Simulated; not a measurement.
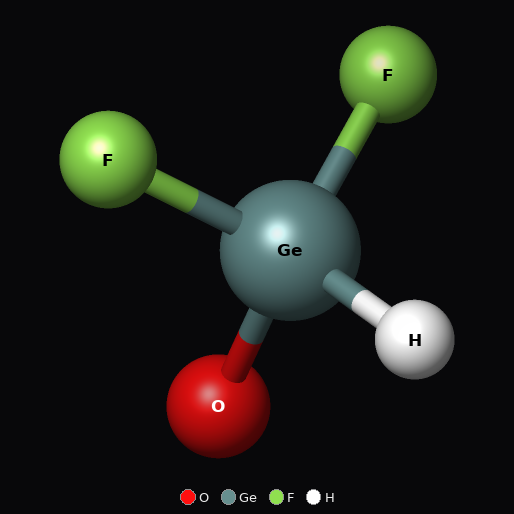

Starting geometry of the run.

The calculation was set up as follows.

```yaml
crystal:
  periodic: [false, false, false]
  atoms:
    - {symbol: O, position_ang: [-0.223099, -0.718467, 1.576169]}
    - {symbol: Ge, position_ang: [0.085551, -0.010151, -0.023084]}
    - {symbol: F, position_ang: [-0.664343, 1.527551, -0.105372]}
    - {symbol: F, position_ang: [-0.731713, -0.936147, -1.209785]}
    - {symbol: H, position_ang: [1.583505, 0.063614, -0.279228]}
basis:
  gaussian: {orbitals: def2-SVP}
magnetization: {spin_polarized: false, initial_magnetization: 1}
hamiltonian: {xc: {name: BLYP}, dispersion: d4}
md: {timestep: 0.5 fs, n_steps: 50, ensemble: nve, temperature: 700, initial_velocities: maxwell_boltzmann, seed: 506}
```

Command:

```sh
dft run in.yaml --threads 4 --pin off --events-out ev --progress --plain --max-ram 10444MiB
```

Result (its end):

```
mean field -64002.85160904 eV, -2352.0614139413 hartree, gradient 2.5e-7 eV, S^2 0.750000; 7 other end points of the search recorded, 0 dependent functions left out
the calculation of the forces begins
reference -64002.85185449 eV, -2352.0614229613 hartree; 30, 29 occupied and 49, 50 virtual orbitals, 848 factors
md step    50: t =    25.00 fs  T =   541.9 K  F+E_penalty+E_count = -64003.02216263 eV  E_kin = 0.210131 eV  conserved = -64002.81203163 eV  (239 SCF iters, 3 dispersion substeps)
Total energy: -64003.02240807 eV, -2352.0676906899 hartree
Atom 0 at    -0.227226    -0.743763     1.623440 Å, force     0.135330     0.308461    -0.635205 eV/Å
Atom 1 at     0.088526    -0.005669    -0.028530 Å, force    -0.791590    -0.058236    -0.208035 eV/Å
Atom 2 at    -0.667269     1.626557    -0.072482 Å, force     0.521553    -1.243557    -0.099461 eV/Å
Atom 3 at    -0.739569    -1.029332    -1.261116 Å, force     0.569427     0.937796     0.893423 eV/Å
Atom 4 at     1.637883     0.032440    -0.289569 Å, force    -0.434720     0.055537     0.049278 eV/Å
Dipole moment:     0.449923     0.018580    -0.041784 e Å
```

Self-consistency was reached.

Cost: the run behind this (5 atoms in its input) took 72 s of wall time on 4 threads of Intel Xeon Platinum 8488C. The host was shared, so the time is rough. The program was a development build.
